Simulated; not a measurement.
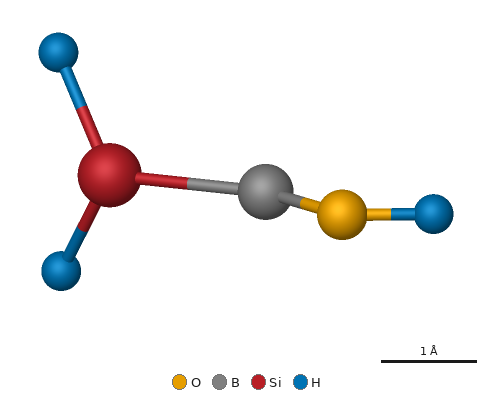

BSiH₃O, before the relaxation. Style: ball-and-stick. Shown at a tilt.

The run was meant to prepare an end point of a later path (torsion) calculation, from a guessed geometry; whether the relaxed structure still is that end point isn't judged here.

Method: RKS PBE/cc-pVDZ.

Input
```yaml
crystal:
  periodic: [false, false, false]
  atoms:
    - { symbol: O, position_ang: [0.40204, -1.92297, 0.14831] }
    - { symbol: B, position_ang: [0.43317, -0.61833, 0.23312] }
    - { symbol: Si, position_ang: [1.14563, 0.99184, 0.74567] }
    - { symbol: H, position_ang: [-0.31113, -2.41273, -0.27588] }
    - { symbol: H, position_ang: [0.56151, 1.77491, 1.83271] }
    - { symbol: H, position_ang: [1.73478, 1.93152, -0.20548] }
basis:
  gaussian: { orbitals: cc-pVDZ }
hamiltonian:
  xc: pbe
relax:
  f_tol: 0.015
  max_steps: 40
output:
  orbitals: {}
```

Launched with:
```bash
dft run input.yaml --threads 1 --pin off --max-ram 2048MiB --backend cpu --events-out ev --progress --plain --runs-dir out
```

Where does the relaxation end?

Answer. The atom that moves furthest after the best rigid fit is Si3 (0.45 Å). By element the largest moves are Si 0.45 Å, H 0.40 Å, B 0.28 Å, O 0.05 Å. Near-neighbour distances that change, for instance: B2–Si3 1.834 → 1.927 Å, Si3–H5 1.462 → 1.532 Å, O1–H4 0.964 → 0.980 Å, O1–B2 1.308 → 1.318 Å. Bond angles that change, for instance: B2–Si3–H6 122.6° → 95.0°, B2–Si3–H5 121.5° → 95.0°, B2–O1–H4 123.6° → 115.7°. Over 7 geometry steps the energy falls by 35.8 kJ/mol. The largest force component goes from 0.82 to 0.0075 eV/Å.

Step by step:

| step | E − E(0), kJ/mol | largest force component, eV/Å |
| --- | --- | --- |
| 0 | 0.00 | 0.8234 |
| 1 | -17.35 | 0.6717 |
| 2 | -28.74 | 0.8304 |
| 3 | -30.48 | 0.9670 |
| 4 | -34.83 | 0.5001 |
| 5 | -35.40 | 0.2271 |
| 6 | -35.53 | 0.3172 |
| 7 | -35.83 | 0.0075 |

The structure at the end:

```xyz
6

O     0.4197   -1.8786    0.1570
B     0.6736   -0.6051    0.3831
Si    1.5295    1.0181    0.9726
H    -0.4124   -2.0668   -0.3245
H     0.2910    1.5705    1.6849
H     1.4646    1.7062   -0.3946
```

The end point in the same view:

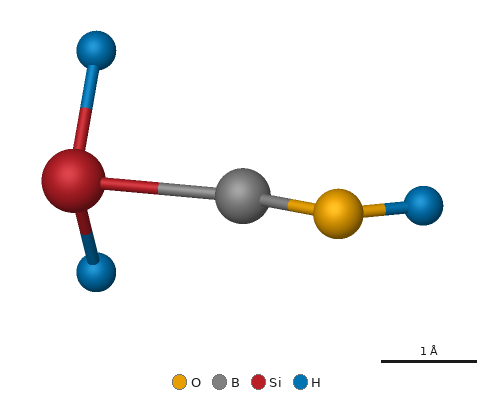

Run time: the PBE/cc-pVDZ relaxation behind this (6 atoms in its input) took 24 s of wall time on one thread of AMD EPYC (Zen 3), with a peak memory of 0.14 GiB. The host was shared, and the program was a development build.
